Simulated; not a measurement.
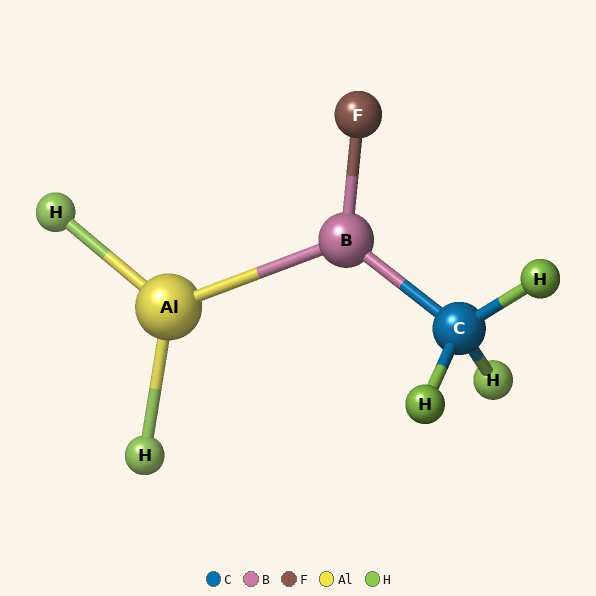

Computed geometry: PBE-D4/def2-SVP optimisation. No frequency run is at hand to confirm it as a minimum. Method: RKS PBE-D4/def2-SVP.

Question: Estimate the dipole moment.

Answer: 1.40 D.

Question: Give the dispersion correction at this level.

Answer: −13.0 kJ/mol.

Run time: the run behind this (9 atoms in its input) took 18 s of wall time on 2 threads of Arm Neoverse V2. The host was shared with other jobs. The program was a development build.
